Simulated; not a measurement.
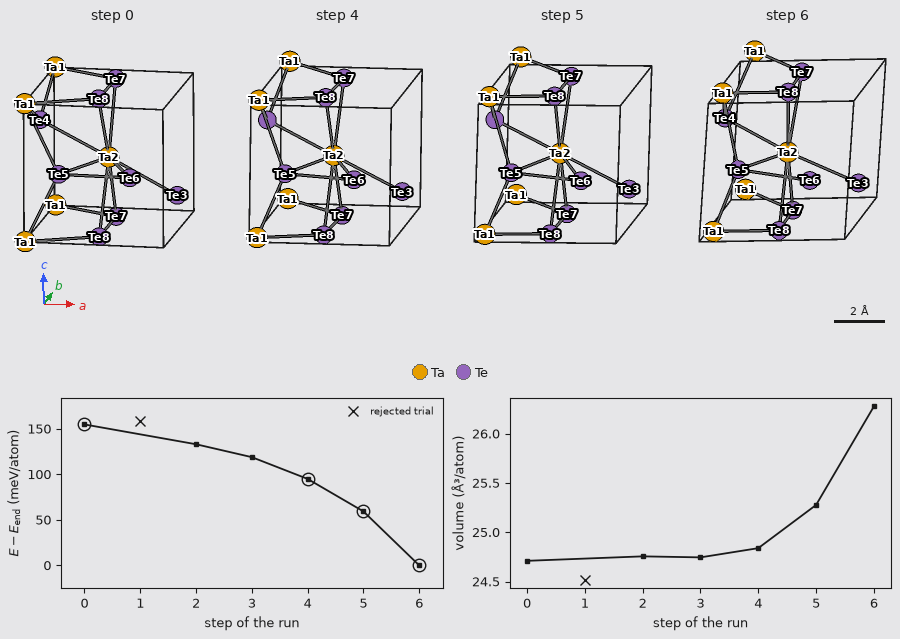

Frames of a relaxation of a crystal of TaTe$_{3}$ (built on the A15_223 type) (coarse preliminary run), marked on the history of the run. Style: ball-and-stick. Shown: the cell of the calculation, slightly off an axis.

Case: A15 type (Pm-3n, No. 223); cell x1, atoms moved at random (sigma 0.05 Å) and cell strained at random (1.5 %), then relaxed without symmetry.

Level of theory: DFT PBE, scalar-relativistic, plane waves, PAW. Settings: plane-wave cutoff 420 eV; k-point mesh 4 × 4 × 4; occupations gaussian; smearing width 0.1 eV; no spin polarisation; cell and atoms relaxed; force threshold 0.015 eV/Å; at most 120 steps.

Describe the path.

Answer. The run was cut off at its time limit before the relaxation converged, so the last structure is only a point on the way. Over 5 accepted moves (6 points after the start) the energy falls by 155 meV per atom. Largest force component: 0.62 eV/Å at the start, 0.52 eV/Å at the end. The pressure goes from 0.02 to 1.41 GPa. The line search rejected the trial step at point 1 of the run. The atom that moves furthest relative to the cell is Ta1 (0.69 Å roughly along [1 0 1]). Largest moves by element: Ta 0.69 Å, Te 0.46 Å. The volume changes by +6.3 %, with a 5.868 → 6.136 Å (+4.6 %), b 5.747 → 5.911 Å (+2.8 %), c 5.868 → 5.867 Å (0.0 %), α 91.1° → 87.5°, β 88.4° → 81.5°, γ 91.9° → 91.1°. Some distances before and after: Ta1–Te6 3.366 → 4.539 Å, Ta1–Te7 3.289 → 4.133 Å, Ta2–Te4 3.420 → 4.164 Å, Ta2–Te6 3.311 → 4.044 Å. Bond angles that change, for instance: Ta1–Te5–Te6 66.4° → 90.9°, Ta1–Te6–Te5 116.3° → 137.6°, Ta1–Te3–Ta2 101.0° → 80.1°. The space group stays P1 (No. 1). From step 0 to 4: Ta1 moves most (0.34 Å), volume +0.5 %, energy −59.8 meV per atom. From step 4 to 5: Ta1 moves most (0.20 Å), volume +1.8 %, energy −35.7 meV per atom. From step 5 to 6: Ta1 moves most (0.18 Å), volume +4.0 %, energy −59.3 meV per atom.

| step | E − E(0), meV/atom | largest force component, eV/Å | pressure, GPa | volume, Å³/atom | note |
| --- | --- | --- | --- | --- | --- |
| 0 | 0.00 | 0.6175 | 0.02 | 24.710 |  |
| 1 | 3.92 | 0.8191 | 1.03 | 24.518 | rejected |
| 2 | -21.77 | 0.4795 | -0.07 | 24.756 |  |
| 3 | -35.94 | 0.5621 | 0.44 | 24.745 |  |
| 4 | -59.85 | 0.4045 | 1.21 | 24.839 |  |
| 5 | -95.54 | 0.2418 | 2.17 | 25.277 |  |
| 6 | -154.79 | 0.5203 | 1.41 | 26.277 |  |

Run time: the PBE cell relaxation behind this (8 atoms in its input) was stopped at its time limit after 6.4 min of wall time on one thread of Arm Neoverse V2, with a peak memory of 0.74 GiB. Launch command: `dft run input.yaml --threads 1 --pin off --max-ram 2560MiB --backend cpu --events-out ev --progress --plain --runs-dir out`. The host was shared, and the program was a development build.
